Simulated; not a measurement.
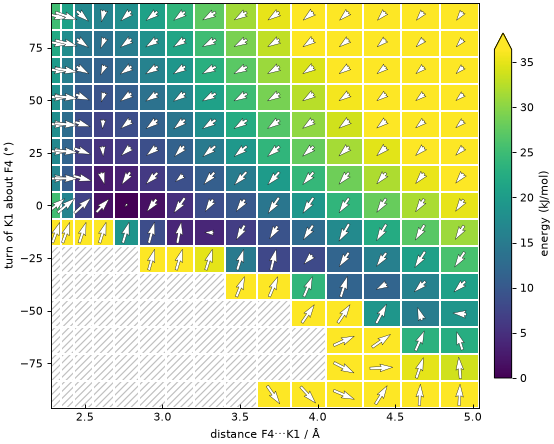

Energy landscape of CH₂F₂K, charge +1. The turn is about an axis along (0.99, 0.09, 0.04) in the frame of the relaxed pair, normal to the line between the partners. The first coordinate is: distance F4···K1; the second: turn of K1 about F4. The grid has 15 × 15 points. At 54 points there is no value (left out of the scan, as a rule where atoms come close). Points are written as (first, second). Energies: kJ/mol, counted from the lowest grid point. Method: RKS PBE0-D4/def2-SVPD.

The picture shows one coloured cell a grid point, arrows along the force (downhill), their lengths compressed, one colour for all values above the top of the scale, hatched blanks where no value was computed. 

**Where are the lowest and the highest points?**

The lowest grid point is at (2.765 Å, 0.0°). Some other grid points that lie below all their computed neighbours, which need not make them true minima: (3.301 Å, −12.9°) (3.9 kJ/mol higher). The highest grid point, (3.716 Å, −90.0°), lies 245.5 kJ/mol above the lowest.

The input of one point:

```yaml
crystal:
  periodic: [false, false, false]
  atoms:
    - { symbol: K, position_ang: [0.087644, 0.327761, -2.709606] }
    - { symbol: F, position_ang: [0.112685, -1.05214, -0.316505] }
    - { symbol: C, position_ang: [-0.020402, -0.07745, 0.633689] }
    - { symbol: F, position_ang: [-0.1005, 1.098126, -0.060764] }
    - { symbol: H, position_ang: [-0.957044, -0.235554, 1.182345] }
    - { symbol: H, position_ang: [0.8783, -0.063129, 1.262538] }
total_charge: 1
basis:
  gaussian: { orbitals: def2-SVPD }
hamiltonian:
  xc: pbe0
  dispersion: d4
output:
  forces: true
```

Each point was launched as `dft run input.yaml --threads 1 --pin off --max-ram 2560MiB --backend cpu --events-out ev --progress --plain --runs-dir out`. Time for the 171 points that were run: 14 min on 1 thread of Arm Neoverse V2 (shared host).
